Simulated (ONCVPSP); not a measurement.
# An ONCV potential for Ti, from input to tests

Do these settings give a usable potential? It is generated, then checked for transferability, scattering, ghosts and hardness.

The numbers are computed with ONCVPSP 4.0.1 (PBE, scalar-relativistic, spin-unpolarised reference atom).

### 1 The atom and the settings

The settings as typed:

| Quantity | Value |
| --- | --- |
| element | titanium (Ti, Z = 22) |
| type | optimised norm-conserving Vanderbilt (ONCV) |
| frozen core | [Ar] |
| valence charge | 4 |
| reference configuration | 3d2 4s1.5 4p0.5 |
| partial waves | 4s: rc 2.95 bohr, ncon 4, nbas 8, qcut 2.4 1/bohr, 2 projectors, debl 1.4 Ha; 4p: rc 2.95 bohr, ncon 4, nbas 8, qcut 3.4 1/bohr, 1 projector; 3d: rc 1.30 bohr, ncon 4, nbas 9, qcut 6.2 1/bohr, 2 projectors, debl 3.2 Ha; f scattering state at 0.09 Ha: rc 2.60 bohr, ncon 4, nbas 8, qcut 4.7 1/bohr, 2 projectors, debl 3.2 Ha |
| local potential | polynomial inside 1.05 bohr (lpopt 5, dvloc0 0 Ha) |
| core correction | Teter function, fcfact 5.75, rcfact 1.05 |

The nodes and maxima of the atom's own shells, from an earlier all-electron run, set the scale for the radii.

All-electron outer shells of the reference configuration (PBE, scalar-relativistic, ld1.x):

```csv
shell,level (eV),outermost node (bohr),outermost maximum (bohr)
3s,-63.32,0.40,0.87
3p,-39.55,0.37,0.90
3d,-4.89,–,0.98
4s,-4.86,1.24,2.88
4p,-1.79,1.38,3.75
```

### 2 Generating the potential

Contents of Ti.dat:

```
# ATOM AND REFERENCE CONFIGURATION
# atsym  z   nc   nv     iexc    psfile
  Ti 22.00    5    3        4      upf
#
#   n    l    f
    1    0    2.00
    2    0    2.00
    2    1    6.00
    3    0    2.00
    3    1    6.00
    3    2    2.00
    4    0    1.50
    4    1    0.50
#
# PSEUDOPOTENTIAL AND OPTIMIZATION
# lmax
    3
#
#   l,   rc,      ep,       ncon, nbas, qcut
    0    2.95    0.00    4    8    2.40
    1    2.95    0.00    4    8    3.40
    2    1.30    0.00    4    9    6.20
    3    2.60    0.09    4    8    4.70
#
# LOCAL POTENTIAL
# lloc, lpopt,  rc(5),   dvloc0
    4    5    1.05    0.00
#
# VANDERBILT-KLEINMAN-BYLANDER PROJECTORs
# l, nproj, debl
    0    2    1.40
    1    1    2.00
    2    2    3.20
    3    2    3.20
#
# MODEL CORE CHARGE
# icmod, fcfact, rcfact
    3    5.75    1.05
#
# LOG DERIVATIVE ANALYSIS
# epsh1, epsh2, depsh
   -2.00    5.00    0.02
#
# OUTPUT GRID
# rlmax, drl
    6.00    0.01
#
# TEST CONFIGURATIONS
# ncnf
    4
# nvcnf
#   n    l    f
    3
    3    2    2.00
    4    0    2.00
    4    1    0.00
#
    3
    3    2    2.00
    4    0    1.00
    4    1    0.00
#
    3
    3    2    2.00
    4    0    0.00
    4    1    0.00
#
    3
    3    2    1.00
    4    0    2.00
    4    1    1.00
#
```

Command:

```
$ oncvpsp.x < Ti.dat > Ti.out
```

The output, Ti.out (without the consistency checks and plot data):

```text
ONCVPSP  (Optimized Norm-Conservinng Vanderbilt PSeudopotential)
scalar-relativistic version 4.0.1

#   n    l    f        energy (Ha)
    1    0    2.00    -1.7895377E+02
    2    0    2.00    -1.9756557E+01
    2    1    6.00    -1.6350779E+01
    3    0    2.00    -2.3269792E+00
    3    1    6.00    -1.4533423E+00
    3    2    2.00    -1.7974990E-01
    4    0    1.50    -1.7878186E-01
    4    1    0.50    -6.5692132E-02

Reference configufation results
  iterations    24
  all-electron total energy (Ha)   -8.53508612D+02

Begin loop to  construct optimized pseudo wave functions
and semi-local pseudopoentials for all angular momenta

   Wellstate for l =  0  n =  6
     eigenvalue =   1.2212
     asymptotic potential =   1.7212
     half-point radius =  5.5975

Calculating optimized projector #   1

 for l=   0

    Fraction of norm inside rc  0.387763
    Optimizing pswf for qcut=   2.40 a_B^-1,  ecut=   2.88 Ha
    Residual kinetic energy error=  3.66D-04 Ha

    Energy error per electron        Cutoff
         Ha          eV             Ha
         0.01000     0.27211        1.37
         0.00100     0.02721        2.46
         0.00010     0.00272        6.06
         0.00001     0.00027       18.34

Calculating optimized projector #   2

 for l=   0

    Fraction of norm inside rc  0.169405
    Optimizing pswf for qcut=   2.40 a_B^-1,  ecut=   2.88 Ha
    Residual kinetic energy error=  2.24D-02 Ha

    Energy error per electron        Cutoff
         Ha          eV             Ha
         0.01000     0.27211        3.22
         0.00100     0.02721        7.09
         0.00010     0.00272       21.52
         0.00001     0.00027       25.75

Calculating optimized projector #   1

 for l=   1

    Fraction of norm inside rc  0.162671
    Optimizing pswf for qcut=   3.41 a_B^-1,  ecut=   5.80 Ha
    Residual kinetic energy error=  2.05D-06 Ha

    Energy error per electron        Cutoff
         Ha          eV             Ha
         0.01000     0.27211        0.47
         0.00100     0.02721        1.38
         0.00010     0.00272        2.95
         0.00001     0.00027        3.91

   Wellstate for l =  2  n =  5
     eigenvalue =   3.0203
     asymptotic potential =   3.5203
     half-point radius =  2.8919

Calculating optimized projector #   1

 for l=   2

    Fraction of norm inside rc  0.470575
    Optimizing pswf for qcut=   6.19 a_B^-1,  ecut=  19.15 Ha
    Residual kinetic energy error=  8.31D-02 Ha

    Energy error per electron        Cutoff
         Ha          eV             Ha
         0.01000     0.27211       92.19
         0.00100     0.02721      176.81
         0.00010     0.00272      221.05
         0.00001     0.00027      307.14

Calculating optimized projector #   2

 for l=   2

    Fraction of norm inside rc  0.093358
    Optimizing pswf for qcut=   6.19 a_B^-1,  ecut=  19.15 Ha
    Residual kinetic energy error=  1.71D-01 Ha

    Energy error per electron        Cutoff
         Ha          eV             Ha
         0.01000     0.27211       31.31
         0.00100     0.02721       84.65
         0.00010     0.00272      174.70
         0.00001     0.00027      205.34

   Wellstate for l =  3  n =  4
     eigenvalue =   0.0900
     asymptotic potential =   0.5900
     half-point radius = 23.1739

   Wellstate for l =  3  n =  7
     eigenvalue =   3.2900
     asymptotic potential =   3.7900
     half-point radius =  5.0424

Calculating optimized projector #   1

 for l=   3

    Fraction of norm inside rc  0.000503
    Optimizing pswf for qcut=   4.69 a_B^-1,  ecut=  11.02 Ha
    Residual kinetic energy error=  1.13D-08 Ha

    Energy error per electron        Cutoff
         Ha          eV             Ha
         0.01000     0.27211        0.24
         0.00100     0.02721        0.52
         0.00010     0.00272        1.29
         0.00001     0.00027        3.56

Calculating optimized projector #   2

 for l=   3

    Fraction of norm inside rc  0.180276
    Optimizing pswf for qcut=   4.69 a_B^-1,  ecut=  11.02 Ha
    Residual kinetic energy error=  9.50D-03 Ha

    Energy error per electron        Cutoff
         Ha          eV             Ha
         0.01000     0.27211       10.96
         0.00100     0.02721       29.46
         0.00010     0.00272       48.42
         0.00001     0.00027       54.75

Construct Vanderbilt / Kleinmman-Bylander projectors

B matrix Hermiticity error, ll=   0
   1   2   -3.9972E-05

  Orthonormal projector coefficients  5.9341E+00  5.3747E-01

B matrix Hermiticity error, ll=   2
   1   2   -2.1196E-04

  Orthonormal projector coefficients -1.5232E+01 -4.9109E+00

B matrix Hermiticity error, ll=   3
   1   2    4.2325E-07

  Orthonormal projector coefficients -4.6248E+01 -1.2242E+00

Model core correction analysis
  based on d2Exc/dn_idn_j

d2excae - all-electron derivatives

   -2.312293D-02   -1.000767D-02   -4.932905D-03
   -1.000496D-02   -3.036782D-02   -2.417514D-02
   -4.929402D-03   -2.416893D-02   -2.806262D-02

d2excps - pseudofunction derivatives with no core correction

   -7.153932D-02   -1.301121D-02   -5.642593D-03
   -1.300914D-02   -3.224215D-02   -2.474143D-02
   -5.640266D-03   -2.473919D-02   -2.815434D-02

rms 2nd derivative error    1.621854E-02

rmatch, rhocmatch    1.9621    0.2382

Teter function model core charge with specified parameters

d2excps - pseudofunction derivatives with core correction

   -5.658911D-02   -1.222083D-02   -5.504813D-03
   -1.221674D-02   -3.227373D-02   -2.486624D-02
   -5.501714D-03   -2.486243D-02   -2.825681D-02

rms 2nd derivative error    1.123021E-02

Pseudoatom total energy   -3.286798

Diagnostic tests using Vanderbilt-Kleinman-Bylander pseudopotentials
  1 or more projectors used as specified by nproj input data

   l    rcore       rmatch      e in        delta e   norm test  slope test

   0   2.9646359   3.0546487  -0.1787819  -0.0000003   1.0000117   1.0000238
   0   2.9646359   3.0546487   1.2212181   0.0000059   1.0000983   1.0000983

   1   2.9646359   3.0546487  -0.0656921   0.0000002   1.0000022   1.0000003

   2   1.3063153   1.3459778  -0.1797499   0.0000043   1.0000532   1.0000479
   2   1.3063153   1.3459778   3.0202501   0.0000471   1.0002457   1.0002457

   3   2.6146512   2.6940377   0.0900000   0.0000034   1.0000001   1.0000001
   3   2.6146512   2.6940377   3.2900000   0.0000418   0.9999822   0.9999822

 Testing for bound ghosts
   n   l    E NL Schr. Eq   E Basis Diag.   E Cutoff

       0                       -2.998603     29.66  WARNING - GHOST(-)
   1   0       -0.178782       -0.177423     29.66

       1                       -1.099572     25.01  WARNING - GHOST(-)
   2   1       -0.065692       -0.056326     25.01

   3   2       -0.179746       -0.156630    259.29

       3                      -34.599925     56.14  WARNING - GHOST(-)

 Testing for highly-localized positive-energy ghosts
       l    <radius>/rc     E Basis Diag.   E Cutoff

Test configuration 0

   n   l     f        eae           eps        diff
   1   0  2.0000 -178.95377345
   2   0  2.0000  -19.75655731
   2   1  6.0000  -16.35077880
   3   0  2.0000   -2.32697922
   3   1  6.0000   -1.45334233
   3   2  2.0000   -0.17974990   -0.17974561    4.29D-06
   4   0  1.5000   -0.17878186   -0.17878215   -2.93D-07
   4   1  0.5000   -0.06569213   -0.06569193    2.04D-07

    Total energies and differences
      AE_ref= -8.53508612D+02  AE_tst= -8.53508612D+02  dif=  0.00D+00
      PS_ref= -3.28679785D+00  PS_tst= -3.28679785D+00  dif=  2.66D-15
      PSP excitation error= -2.66D-15

Test configuration 1

   n   l     f        eae           eps        diff
   1   0  2.0000 -178.92814636
   2   0  2.0000  -19.73206107
   2   1  6.0000  -16.32622220
   3   0  2.0000   -2.30174004
   3   1  6.0000   -1.42810959
   3   2  2.0000   -0.15651097   -0.15622606    2.85D-04
   4   0  2.0000   -0.16415853   -0.16429232   -1.34D-04

    Total energies and differences
      AE_ref= -8.53508612D+02  AE_tst= -8.53564434D+02  dif= -5.58D-02
      PS_ref= -3.28679785D+00  PS_tst= -3.34266058D+00  dif= -5.59D-02
      PSP excitation error=  4.13D-05

Test configuration 2

   n   l     f        eae           eps        diff
   1   0  2.0000 -179.19977875
   2   0  2.0000  -19.99822907
   2   1  6.0000  -16.59286259
   3   0  2.0000   -2.56945398
   3   1  6.0000   -1.69605428
   3   2  2.0000   -0.41776036   -0.41609351    1.67D-03
   4   0  1.0000   -0.38038938   -0.37938601    1.00D-03

    Total energies and differences
      AE_ref= -8.53508612D+02  AE_tst= -8.53294436D+02  dif=  2.14D-01
      PS_ref= -3.28679785D+00  PS_tst= -3.07276553D+00  dif=  2.14D-01
      PSP excitation error=  1.45D-04

Test configuration 3

psatom: WARNING lschvkbb convergence error n,l,iter=   2   1  33
ea(ii),et,emin,emax -2.802148E-01 -2.892957E-01 -2.892957E-01 -2.892957E-01
run_config: WARNING for fully non-local PS atom, stg. 1
 WARNING no output for configuration 4

Test configuration 4

psatom: WARNING lschvkbb convergence error n,l,iter=   2   1  36
ea(ii),et,emin,emax -8.372083E-02 -8.579516E-02 -8.579516E-02 -8.579516E-02
run_config: WARNING for fully non-local PS atom, stg. 1
 WARNING no output for configuration 5
```

It took 4.1 s on 1 thread, shared host.

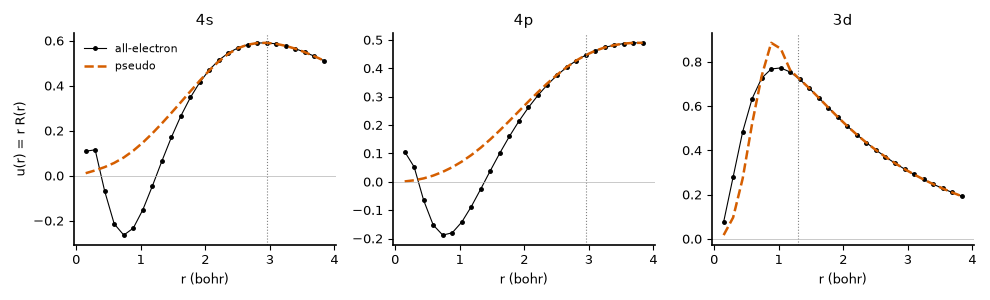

Bound waves of the atom and their pseudo partners (4s, 4p, 3d), with the matching radii dotted. The curves join 26 sampled radii, too few to resolve the innermost nodes.

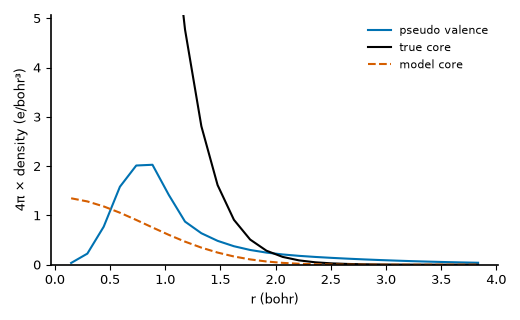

Valence density, true core and model core. The true core is left out near the nucleus, where the program caps it.

### 3 Transferability, from the output's test configurations

2 tests gave no usable energy difference (3d2 4s0 4p0; 3d1 4s2 4p1).

Energies count from the reference configuration 3d2 4s1.5 4p0.5; the error is all-electron less pseudo.

| valence configuration | charge | ΔE all-electron (eV) | error AE − PS (meV) |
| --- | --- | --- | --- |
| 3d2 4s2 4p0 | 0 | -1.519 | +1.1 |
| 3d2 4s1 4p0 | +1 | 5.828 | +3.9 |

### 4 Does it scatter like the atom?

Taken from the files of the generation run. The phase is arctan(r·R′/R) of the radial function R, unwrapped, with energies in Ha. A pole is an energy at which the radial function vanishes at the test radius. The pseudo phase is shifted by a multiple of π to meet the all-electron one at the reference energy. Levels narrower than the energy grid can be missing from the poles. The last column is the largest difference on the grid between −0.5 and +0.5 Ha.

```tsv
channel	radius (bohr)	reference (Ha)	poles AE	poles PS	window around the reference with phases within 0.05 rad (Ha)	largest difference near zero (rad)
s	3.00	-0.18	0.60, 3.76	0.59, 3.05	below 1.7	0.001
p	3.00	-0.07	-1.44, 0.98, 4.13	-1.09, 0.90, 3.42	-1.0 to 1.2	0.008
d	1.32	-0.18	1.52	1.52	the whole range	0.000
f	2.65	0.09	2.10	2.12	the whole range	0.000
```

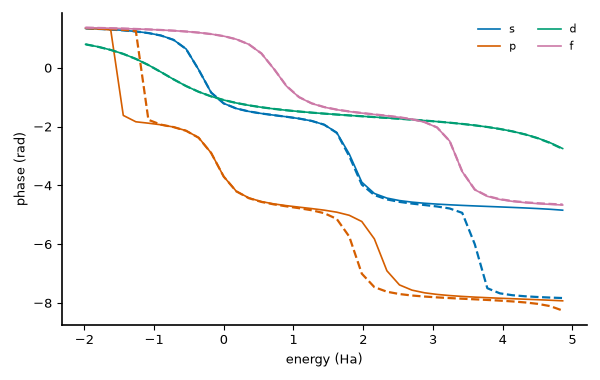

All-electron (solid) and pseudo (dashed) phases against energy.

### 5 Convergence and ghost test

From the same output: the cutoffs (Ha) at which the residual kinetic energy of the hardest occupied pseudo-wave falls to 1 and 0.1 mHa per electron are 177 Ha and 221 Ha.

The program's own ghost test: GHOST(-) flagged for s at -81.6 eV, p at -29.9 eV, f at -941.5 eV; no localised positive-energy state flagged.

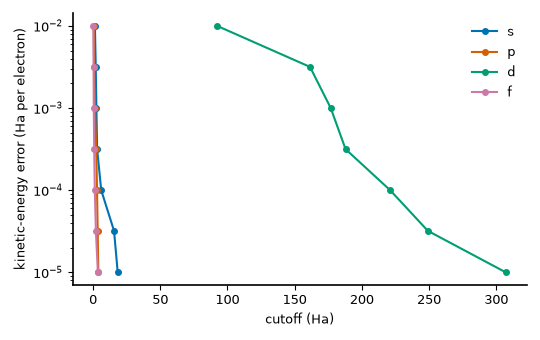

Convergence profile of the first projector's wave in each channel.

### 6 Results

| quantity | value |
| --- | --- |
| cutoffs for 1 and 0.1 mHa per electron, occupied waves | 177 Ha and 221 Ha |
| bound ghosts | s at -81.60 eV, p at -29.92 eV, f at -941.51 eV |
| GHOST(+) flags | none at low energy |
| largest test error (AE − PS) | +3.9 meV, for 3d2 4s1 4p0 (2 tests unsolved) |
| largest phase difference near zero energy, channels read | 0.008 rad |
| rms error of d²Exc/dn², without and with the model core | 16.22 and 11.23 mHa |

What this shows: A bound ghost (s, p, f) makes it unfit for use: electrons can fall into a state that the atom doesn't have. The worst unpolarised test, 3d2 4s1 4p0, is off by 3.9 meV on 5.8 eV; by total energies transferability rates as very good where solved. Atomic tests can pass in spite of a ghost, since they solve only for the levels asked. Of the tests 2 gave no usable energy difference, which is a warning in itself. The potential is very hard: the looser tolerance needs 177 Ha. At the looser tolerance the 3d wave is the slowest; 4s needs 2 Ha. Near zero energy the phases of the channels with partial waves agree within 0.008 rad. These are tests on the free atom; a crystal test is still owed.
